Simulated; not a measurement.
**Zn₁₆SeO₁₅: geometry relaxation (part 1 of 3)**

The run: geometry relaxation of Zn₁₆SeO₁₅ (P3m1, 32 atoms in the cell). Method and program: DFT PBEsol, scalar-relativistic, plane waves, PAW, no spin polarisation.

The structure was built on a prototype by a generator; it need not be a known phase.

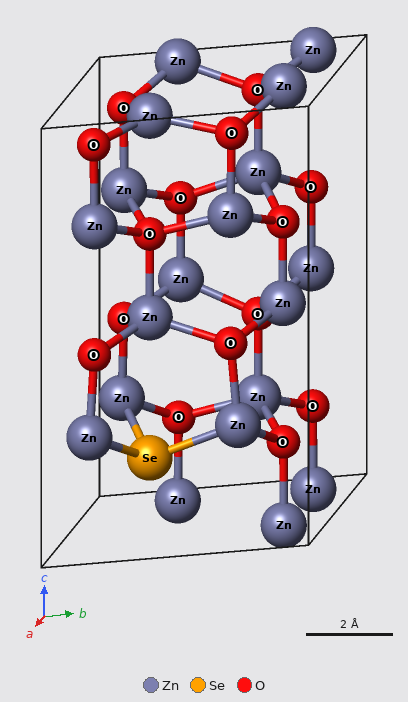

The input geometry (ball-and-stick view of the cell of the calculation, seen slightly off an axis). Near neighbours in the crystal (not all of them lie inside the picture): Zn has 3 O at 1.96 to 1.97 Å and 1 Se at 2.29 to 2.34 Å; Zn has 4 O at 1.96 to 2.01 Å; Se has 4 Zn at 2.29 to 2.34 Å; O has 4 Zn at 1.96 to 2.01 Å.

### Input file
```yaml
crystal:
  lattice:
    - [3.2730089768, -5.6690178414, 0.0]
    - [3.2730089768, 5.6690178414, 0.0]
    - [0.0, 0.0, 10.5839958243]
  atoms:
    - { symbol: Zn, position: [0.2959586059, 0.1479793029, 0.2650609165] }
    - { symbol: Zn, position: [0.3278851395, 0.1639425698, 0.7428566569] }
    - { symbol: Zn, position: [0.8520206971, 0.1479793029, 0.2650609165] }
    - { symbol: Zn, position: [0.8360574302, 0.1639425698, 0.7428566569] }
    - { symbol: Zn, position: [0.3333333333, 0.6666666667, 0.2462998816] }
    - { symbol: Zn, position: [0.3333333333, 0.6666666667, 0.7587026832] }
    - { symbol: Zn, position: [0.8520206971, 0.7040413941, 0.2650609165] }
    - { symbol: Zn, position: [0.8360574302, 0.6721148605, 0.7428566569] }
    - { symbol: Zn, position: [0.6666666667, 0.3333333333, -0.0415718595] }
    - { symbol: Zn, position: [0.6666666667, 0.3333333333, 0.4992035048] }
    - { symbol: Zn, position: [0.1643530887, 0.3287061774, 0.0007051201] }
    - { symbol: Zn, position: [0.1708991154, 0.3417982308, 0.5048992271] }
    - { symbol: Zn, position: [0.6712938226, 0.8356469113, 0.0007051201] }
    - { symbol: Zn, position: [0.6582017692, 0.8291008846, 0.5048992271] }
    - { symbol: Zn, position: [0.1643530887, 0.8356469113, 0.0007051201] }
    - { symbol: Zn, position: [0.1708991154, 0.8291008846, 0.5048992271] }
    - { symbol: Se, position: [0.6666666667, 0.3333333333, 0.1792028528] }
    - { symbol: O, position: [0.6666666667, 0.3333333333, 0.6891211561] }
    - { symbol: O, position: [0.166209874, 0.3324197479, 0.1900559179] }
    - { symbol: O, position: [0.1700887228, 0.3401774456, 0.6901390685] }
    - { symbol: O, position: [0.6675802521, 0.833790126, 0.1900559179] }
    - { symbol: O, position: [0.6598225544, 0.8299112772, 0.6901390685] }
    - { symbol: O, position: [0.166209874, 0.833790126, 0.1900559179] }
    - { symbol: O, position: [0.1700887228, 0.8299112772, 0.6901390685] }
    - { symbol: O, position: [0.3270965501, 0.163548275, 0.450043928] }
    - { symbol: O, position: [0.3226873028, 0.1613436514, 0.9291540556] }
    - { symbol: O, position: [0.836451725, 0.163548275, 0.450043928] }
    - { symbol: O, position: [0.8386563486, 0.1613436514, 0.9291540556] }
    - { symbol: O, position: [0.3333333333, 0.6666666667, 0.4365537371] }
    - { symbol: O, position: [0.3333333333, 0.6666666667, 0.945823372] }
    - { symbol: O, position: [0.836451725, 0.6729034499, 0.450043928] }
    - { symbol: O, position: [0.8386563486, 0.6773126972, 0.9291540556] }
basis:
  ecutwfc: 420
kpoints:
  mp_grid: { grid: [6, 6, 4] }
hamiltonian:
  xc: pbesol
scf:
  occupations: { method: gaussian, width: 0.01 }
output:
  forces: true
  stress: true
  eigenvalues: true
  write_density: true
  write_potential: true
  elf: true
  volumetric_format: npy
relax:
  adjacent_minimum: "off"
  f_tol: 0.005
  max_steps: 80
  cell: { stress_tol: 0.05 }
```

Run as:
```bash
dft run input.yaml --threads 8 --pin off --max-ram 22528MiB --backend cpu --events-out ev --progress --plain --runs-dir out
```

### Log
```
Engine: dft, x86_64-unknown-linux-gnu
Pseudopotentials: kind: paw
Pseudopotential: Zn, paw, valence charge 12, recommended cutoff 420 eV (normal), Zn.paw
Pseudopotential: Se, paw, valence charge 16, recommended cutoff 420 eV (normal), Se.paw
Pseudopotential: O, paw, valence charge 6, recommended cutoff 420 eV (normal), O.paw
Functional definition: PBEsol
  exchange = pbesol_x
  correlation = pbesol_c
Crystal: 32 atoms, lattice volume = 392.767 Å³
Basis set: ecut = 420 eV, 7607 PW (Γ), exchange–correlation on 90×90×144 points (8 copies of the dense FFT grid, shifted against one another)
Bands: 181, of which v1, the nominal top of the filled ones, is band 149 counted from 1 (148 counted from 0)
Symmetry: 6 space group operations
Space group: P3m1 (ITA 156), of the structure as read, at distance tolerance 7.3e-5 Å
k-points: 24 of 144 (time reversal used)
Non-local potential: Zn, projectors of the file, l = 0: 2, l = 1: 2, l = 2: 3, l = 3: 1
Non-local potential: Se, projectors of the file, l = 0: 2, l = 1: 2, l = 2: 3, l = 3: 1
Non-local potential: O, projectors of the file, l = 0: 2, l = 1: 2, l = 2: 1
PAW form: soft (Blöchl's): semilocal exchange-correlation on the pseudo side does not see the compensation charge
PAW frozen core: Zn, regenerated for the run's functional, and the local potential with it (the file was generated under x = pbe(κ = 0.804, μ = 0.2195149727645171), c = pbe(β = 0.06672455060314922))
PAW frozen core: Se, regenerated for the run's functional, and the local potential with it (the file was generated under x = pbe(κ = 0.804, μ = 0.2195149727645171), c = pbe(β = 0.06672455060314922))
PAW frozen core: O, regenerated for the run's functional, and the local potential with it (the file was generated under x = pbe(κ = 0.804, μ = 0.2195149727645171), c = pbe(β = 0.06672455060314922))
PAW one-centre angular grid: Zn, 590 points (default); XC on 64 Gauss nodes
PAW one-centre angular grid: Se, 590 points (default); XC on 64 Gauss nodes
PAW one-centre angular grid: O, 110 points (default); XC on 64 Gauss nodes
Initial density: superposition of atomic densities (neutral atoms: chi_scale 0, normalization atom), corrected by the library's trained network
Initial wavefunctions: pseudopotential atomic-orbital guess
Functional: x = pbesol(κ = 0.804, μ = 0.12345679012345678), c = pbesol(β = 0.046)
SCF iter   1: F=—  HF=-66337.178040 eV  |F-HF|=—  |Δ(HF+E_count)|=         —  Δρ=1.52e-2  dr2=7.33e-1  ethr=1.77e-3  ⟨swp⟩=6.0  Hψ=18298  notcnv=0  defer=20
preconditioner: auto → Resta (q_TF=auto, 2.606 Å⁻¹)  ε∞=7.6  [insulator: Δε(μ)=0.049 eV  Ē_g=12.343 eV  σ=0.010 eV  W_gap=1.00  n_scr=110 (ndim 8)  ℏωp=31.8 eV  f_vac=0.035  D(μ)=0.01/eV (n_scr^D=0)  ε∞_Penn≈7.6]
SCF iter   2: F=—  HF=-66336.983867 eV  |F-HF|=—  |Δ(HF+E_count)|=   1.94e-1  Δρ=2.35e-3  dr2=1.51e-2  ethr=2.46e-4  ⟨swp⟩=2.0  Hψ=8435  notcnv=0  defer=614
SCF iter   3: F=—  HF=-66336.982399 eV  |F-HF|=—  |Δ(HF+E_count)|=   1.47e-3  Δρ=1.28e-3  dr2=6.68e-3  ethr=5.07e-6  ⟨swp⟩=2.0  Hψ=6980  notcnv=0  defer=614
SCF iter   4: F=—  HF=-66336.982348 eV  |F-HF|=—  |Δ(HF+E_count)|=   5.11e-5  Δρ=7.42e-4  dr2=2.20e-3  ethr=2.24e-6  ⟨swp⟩=2.0  Hψ=7460  notcnv=0  defer=614
SCF iter   5: F=—  HF=-66336.981768 eV  |F-HF|=—  |Δ(HF+E_count)|=   5.80e-4  Δρ=1.90e-4  dr2=2.37e-4  ethr=7.37e-7  ⟨swp⟩=2.0  Hψ=7407  notcnv=0  defer=614
SCF iter   6: F=—  HF=-66336.981836 eV  |F-HF|=—  |Δ(HF+E_count)|=   6.79e-5  Δρ=1.23e-4  dr2=4.67e-5  ethr=7.94e-8  ⟨swp⟩=2.0  Hψ=7306  notcnv=0  defer=614
SCF iter   7: F=—  HF=-66336.981801 eV  |F-HF|=—  |Δ(HF+E_count)|=   3.51e-5  Δρ=3.04e-5  dr2=3.50e-6  ethr=1.57e-8  ⟨swp⟩=2.0  Hψ=7333  notcnv=0  defer=614
SCF iter   8: F=—  HF=-66336.981803 eV  |F-HF|=—  |Δ(HF+E_count)|=   1.74e-6  Δρ=1.48e-5  dr2=1.01e-6  ethr=1.17e-9  ⟨swp⟩=2.0  Hψ=7306  notcnv=0  defer=614
SCF iter   9: F=—  HF=-66336.981803 eV  |F-HF|=—  |Δ(HF+E_count)|=   3.92e-7  Δρ=7.82e-6  dr2=2.44e-7  ethr=3.41e-10  ⟨swp⟩=2.0  Hψ=7306  notcnv=0  defer=614
SCF iter  10: F=-66336.981803 eV  HF=-66336.981803 eV  |F-HF|=4.95e-8  |Δ(HF+E_count)|=   3.81e-8  Δρ=3.77e-6  dr2=4.56e-8  ethr=3.36e-11  ⟨swp⟩=14.8  Hψ=36195  notcnv=0
SCF 1 converged in 10 iterations: F = -66336.981803 eV  dr2 = 4.56e-8
  greatest PAW one-centre occupation: 1.000 electrons in one spin orbital (limit 2), on the Se atom at site 16 (counted from 0), in its partial waves of l = 2
relax step   1: F+E_penalty+E_count = -66336.98180337 eV  Δ(F+E_penalty+E_count) = +0.000e0 eV  max|allowed force component| = 3.787e-2 eV/Å  Δτ_max = 0.0000 Å  P = +0.096 GPa  Ω = 392.767 Å³  (10 SCF iters, dr2 threshold 1.00e-7 eV, accepted)
Crystal: 32 atoms, lattice volume = 392.896 Å³
Initial density: handed on by an earlier stage of this run
Initial wavefunctions: those handed on with the density
iter 1 solved again at ethr=2.64e-8 eV; its pass at ethr=3.10e-3 eV (dr2=7.88e-5 eV) is discarded
SCF iter   1: F=—  HF=-66336.981778 eV  |F-HF|=—  |Δ(HF+E_count)|=         —  Δρ=2.08e-4  dr2=8.12e-5  ethr=2.64e-8  ⟨swp⟩=3.0  Hψ=16993  notcnv=0
preconditioner: auto → Resta (q_TF=auto, 2.605 Å⁻¹)  ε∞=7.6  [insulator: Δε(μ)=0.156 eV  Ē_g=12.384 eV  σ=0.010 eV  W_gap=1.00  n_scr=110 (ndim 8)  ℏωp=31.8 eV  f_vac=0.031  D(μ)=0.00/eV (n_scr^D=0)  ε∞_Penn≈7.6]
SCF iter   2: F=—  HF=-66336.981774 eV  |F-HF|=—  |Δ(HF+E_count)|=   3.83e-6  Δρ=1.02e-4  dr2=1.89e-5  ethr=2.64e-8  ⟨swp⟩=3.0  Hψ=7872  notcnv=0
SCF iter   3: F=—  HF=-66336.981768 eV  |F-HF|=—  |Δ(HF+E_count)|=   5.56e-6  Δρ=2.76e-5  dr2=2.26e-6  ethr=6.34e-9  ⟨swp⟩=2.0  Hψ=7920  notcnv=0
SCF iter   4: F=—  HF=-66336.981768 eV  |F-HF|=—  |Δ(HF+E_count)|=   5.16e-7  Δρ=8.59e-6  dr2=3.88e-7  ethr=7.58e-10  ⟨swp⟩=2.0  Hψ=7604  notcnv=0
SCF iter   5: F=—  HF=-66336.981768 eV  |F-HF|=—  |Δ(HF+E_count)|=   5.69e-8  Δρ=6.40e-6  dr2=1.64e-7  ethr=3.64e-11  ⟨swp⟩=8.1  Hψ=28061  notcnv=0
SCF iter   6: F=-66336.981768 eV  HF=-66336.981768 eV  |F-HF|=4.48e-9  |Δ(HF+E_count)|=   4.67e-8  Δρ=1.57e-6  dr2=1.72e-8  ethr=3.64e-11  ⟨swp⟩=7.9  Hψ=26807  notcnv=0
SCF 2 converged in 6 iterations: F = -66336.981768 eV  dr2 = 1.72e-8
relax step   2: F+E_penalty+E_count = -66336.98176786 eV  Δ(F+E_penalty+E_count) = +3.551e-5 eV  max|allowed force component| = 2.033e-2 eV/Å  Δτ_max = 0.0017 Å  P = +0.042 GPa  Ω = 392.896 Å³  energy of the carried Pulay correction = -5.565e-4 eV  (6 SCF iters, dr2 threshold 1.08e-7 eV, accepted)
Crystal: 32 atoms, lattice volume = 392.985 Å³
iter 1 solved again at ethr=7.21e-8 eV; its pass at ethr=3.10e-3 eV (dr2=2.15e-4 eV) is discarded
SCF iter   1: F=—  HF=-66336.981780 eV  |F-HF|=—  |Δ(HF+E_count)|=         —  Δρ=3.47e-4  dr2=2.21e-4  ethr=7.21e-8  ⟨swp⟩=2.9  Hψ=16695  notcnv=0
preconditioner: auto → Resta (q_TF=auto, 2.605 Å⁻¹)  ε∞=7.6  [insulator: Δε(μ)=0.158 eV  Ē_g=12.381 eV  σ=0.010 eV  W_gap=1.00  n_scr=110 (ndim 8)  ℏωp=31.8 eV  f_vac=0.031  D(μ)=0.00/eV (n_scr^D=0)  ε∞_Penn≈7.6]
SCF iter   2: F=—  HF=-66336.981701 eV  |F-HF|=—  |Δ(HF+E_count)|=   7.84e-5  Δρ=1.69e-4  dr2=5.21e-5  ethr=7.21e-8  ⟨swp⟩=2.0  Hψ=6515  notcnv=0
SCF iter   3: F=—  HF=-66336.981708 eV  |F-HF|=—  |Δ(HF+E_count)|=   7.12e-6  Δρ=3.26e-5  dr2=3.51e-6  ethr=1.75e-8  ⟨swp⟩=2.0  Hψ=7920  notcnv=0
SCF iter   4: F=—  HF=-66336.981662 eV  |F-HF|=—  |Δ(HF+E_count)|=   4.64e-5  Δρ=1.32e-5  dr2=7.32e-7  ethr=1.18e-9  ⟨swp⟩=2.0  Hψ=7772  notcnv=0
SCF iter   5: F=—  HF=-66336.981662 eV  |F-HF|=—  |Δ(HF+E_count)|=   3.01e-8  Δρ=7.53e-6  dr2=2.28e-7  ethr=2.46e-10  ⟨swp⟩=2.0  Hψ=7415  notcnv=0
SCF iter   6: F=—  HF=-66336.981662 eV  |F-HF|=—  |Δ(HF+E_count)|=   4.40e-8  Δρ=1.93e-6  dr2=3.12e-8  ethr=7.66e-11  ⟨swp⟩=2.0  Hψ=7920  notcnv=0
SCF iter   7: F=-66336.981662 eV  HF=-66336.981662 eV  |F-HF|=5.05e-9  |Δ(HF+E_count)|=   2.44e-9  Δρ=1.10e-6  dr2=6.82e-9  ethr=8.66e-12  ⟨swp⟩=8.0  Hψ=25811  notcnv=0
SCF 3 converged in 7 iterations: F = -66336.981662 eV  dr2 = 6.82e-9
relax step   3: F+E_penalty+E_count = -66336.98166191 eV  Δ(F+E_penalty+E_count) = +1.059e-4 eV  max|allowed force component| = 8.854e-3 eV/Å  Δτ_max = 0.0040 Å  P = -0.002 GPa  Ω = 392.985 Å³  energy of the carried Pulay correction = -9.363e-4 eV  (7 SCF iters, dr2 threshold 2.58e-8 eV, accepted)
Crystal: 32 atoms, lattice volume = 392.988 Å³
iter 1 solved again at ethr=4.39e-8 eV; its pass at ethr=3.10e-3 eV (dr2=1.31e-4 eV) is discarded
SCF iter   1: F=—  HF=-66336.981757 eV  |F-HF|=—  |Δ(HF+E_count)|=         —  Δρ=2.72e-4  dr2=1.35e-4  ethr=4.39e-8  ⟨swp⟩=3.0  Hψ=16621  notcnv=0
preconditioner: auto → Resta (q_TF=auto, 2.605 Å⁻¹)  ε∞=7.6  [insulator: Δε(μ)=0.156 eV  Ē_g=12.381 eV  σ=0.010 eV  W_gap=1.00  n_scr=110 (ndim 8)  ℏωp=31.8 eV  f_vac=0.031  D(μ)=0.00/eV (n_scr^D=0)  ε∞_Penn≈7.6]
SCF iter   2: F=—  HF=-66336.981708 eV  |F-HF|=—  |Δ(HF+E_count)|=   4.88e-5  Δρ=1.33e-4  dr2=3.16e-5  ethr=4.39e-8  ⟨swp⟩=2.0  Hψ=6489  notcnv=0
SCF iter   3: F=—  HF=-66336.981724 eV  |F-HF|=—  |Δ(HF+E_count)|=   1.57e-5  Δρ=2.20e-5  dr2=1.48e-6  ethr=1.06e-8  ⟨swp⟩=2.0  Hψ=7920  notcnv=0
SCF iter   4: F=—  HF=-66336.981662 eV  |F-HF|=—  |Δ(HF+E_count)|=   6.21e-5  Δρ=1.05e-5  dr2=3.26e-7  ethr=4.97e-10  ⟨swp⟩=2.0  Hψ=7588  notcnv=0
SCF iter   5: F=—  HF=-66336.981662 eV  |F-HF|=—  |Δ(HF+E_count)|=   1.47e-8  Δρ=5.57e-6  dr2=1.19e-7  ethr=1.09e-10  ⟨swp⟩=2.0  Hψ=7314  notcnv=0
SCF iter   6: F=—  HF=-66336.981662 eV  |F-HF|=—  |Δ(HF+E_count)|=   5.22e-9  Δρ=1.59e-6  dr2=1.41e-8  ethr=4.00e-11  ⟨swp⟩=2.0  Hψ=7551  notcnv=0
SCF iter   7: F=-66336.981662 eV  HF=-66336.981662 eV  |F-HF|=6.40e-10  |Δ(HF+E_count)|=   2.21e-9  Δρ=5.14e-7  dr2=1.78e-9  ethr=1.64e-12  ⟨swp⟩=7.1  Hψ=25335  notcnv=0
SCF 4 converged in 7 iterations: F = -66336.981662 eV  dr2 = 1.78e-9
relax step   4: F+E_penalty+E_count = -66336.98166198 eV  Δ(F+E_penalty+E_count) = -6.740e-8 eV  max|allowed force component| = 1.221e-2 eV/Å  Δτ_max = 0.0050 Å  P = -0.008 GPa  Ω = 392.988 Å³  energy of the carried Pulay correction = -9.532e-4 eV  (7 SCF iters, dr2 threshold 4.90e-9 eV, accepted)
Crystal: 32 atoms, lattice volume = 392.973 Å³
iter 1 solved again at ethr=4.37e-9 eV; its pass at ethr=3.10e-3 eV (dr2=1.30e-5 eV) is discarded
SCF iter   1: F=—  HF=-66336.981724 eV  |F-HF|=—  |Δ(HF+E_count)|=         —  Δρ=7.88e-5  dr2=1.37e-5  ethr=4.37e-9  ⟨swp⟩=2.0  Hψ=16008  notcnv=0
preconditioner: auto → Resta (q_TF=auto, 2.605 Å⁻¹)  ε∞=7.6  [insulator: Δε(μ)=0.158 eV  Ē_g=12.382 eV  σ=0.010 eV  W_gap=1.00  n_scr=110 (ndim 8)  ℏωp=31.8 eV  f_vac=0.031  D(μ)=0.00/eV (n_scr^D=0)  ε∞_Penn≈7.6]
SCF iter   2: F=—  HF=-66336.981742 eV  |F-HF|=—  |Δ(HF+E_count)|=   1.78e-5  Δρ=3.82e-5  dr2=3.20e-6  ethr=4.37e-9  ⟨swp⟩=2.0  Hψ=7273  notcnv=0
SCF iter   3: F=—  HF=-66336.981741 eV  |F-HF|=—  |Δ(HF+E_count)|=   1.24e-6  Δρ=7.58e-6  dr2=1.86e-7  ethr=1.07e-9  ⟨swp⟩=2.0  Hψ=7440  notcnv=0
SCF iter   4: F=—  HF=-66336.981740 eV  |F-HF|=—  |Δ(HF+E_count)|=   2.87e-8  Δρ=2.69e-6  dr2=2.67e-8  ethr=6.25e-11  ⟨swp⟩=2.0  Hψ=7920  notcnv=0
SCF iter   5: F=—  HF=-66336.981740 eV  |F-HF|=—  |Δ(HF+E_count)|=   6.59e-9  Δρ=1.39e-6  dr2=9.65e-9  ethr=3.13e-12  ⟨swp⟩=7.5  Hψ=26164  notcnv=0
SCF iter   6: F=-66336.981740 eV  HF=-66336.981740 eV  |F-HF|=1.67e-9  |Δ(HF+E_count)|=   1.64e-9  Δρ=6.10e-7  dr2=2.40e-9  ethr=3.13e-12  ⟨swp⟩=7.6  Hψ=25306  notcnv=0
SCF 5 converged in 6 iterations: F = -66336.981740 eV  dr2 = 2.40e-9
relax step   5: F+E_penalty+E_count = -66336.98174048 eV  Δ(F+E_penalty+E_count) = -7.850e-5 eV  max|allowed force component| = 7.936e-4 eV/Å  Δτ_max = 0.0016 Å  P = -0.001 GPa  Ω = 392.973 Å³  energy of the carried Pulay correction = -8.868e-4 eV  (6 SCF iters, dr2 threshold 9.32e-9 eV, accepted)
Initial wavefunctions: pseudopotential atomic-orbital guess (no wavefunctions were taken with the density)
iter 1 solved again at ethr=1.04e-8 eV; its pass at ethr=3.10e-3 eV (dr2=3.11e-5 eV) is discarded
SCF iter   1: F=—  HF=-66336.982786 eV  |F-HF|=—  |Δ(HF+E_count)|=         —  Δρ=8.22e-6  dr2=4.65e-8  ethr=1.04e-8  ⟨swp⟩=3.6  Hψ=31997  notcnv=0
SCF iter   2: F=—  HF=-66336.982750 eV  |F-HF|=—  |Δ(HF+E_count)|=   3.60e-5  Δρ=4.76e-6  dr2=2.34e-8  ethr=1.56e-11  ⟨swp⟩=3.1  Hψ=10588  notcnv=0
SCF iter   3: F=—  HF=-66336.982750 eV  |F-HF|=—  |Δ(HF+E_count)|=   1.13e-8  Δρ=2.24e-6  dr2=4.32e-9  ethr=7.86e-12  ⟨swp⟩=2.0  Hψ=7338  notcnv=0
SCF iter   4: F=—  HF=-66336.982750 eV  |F-HF|=—  |Δ(HF+E_count)|=   4.07e-9  Δρ=8.62e-7  dr2=1.02e-9  ethr=1.45e-12  ⟨swp⟩=2.0  Hψ=7387  notcnv=0
SCF iter   5: F=-66336.982750 eV  HF=-66336.982750 eV  |F-HF|=5.82e-11  |Δ(HF+E_count)|=  2.04e-10  Δρ=2.30e-7  dr2=1.57e-10  ethr=1.00e-12  ⟨swp⟩=6.2  Hψ=22233  notcnv=0
SCF 6 converged in 5 iterations: F = -66336.982750 eV  dr2 = 1.57e-10
relax step   6: F+E_penalty+E_count = -66336.98274970 eV  Δ(F+E_penalty+E_count) = -1.009e-3 eV  max|allowed force component| = 7.924e-4 eV/Å  Δτ_max = 0.0000 Å  P = +0.003 GPa  Ω = 392.973 Å³  stress off target by 1.11e-2 GPa  SCF on the basis re-selected at this cell (its energy is not comparable with the rows above)  (5 SCF iters)
```

Cost: the PBEsol cell relaxation behind this (32 atoms in its input) needed 1.7 min of wall time on 8 threads of Intel Xeon 6975P-C (Granite Rapids), with a peak memory of 3.4 GiB. The host was shared, so the time is rough. The program was a development build.
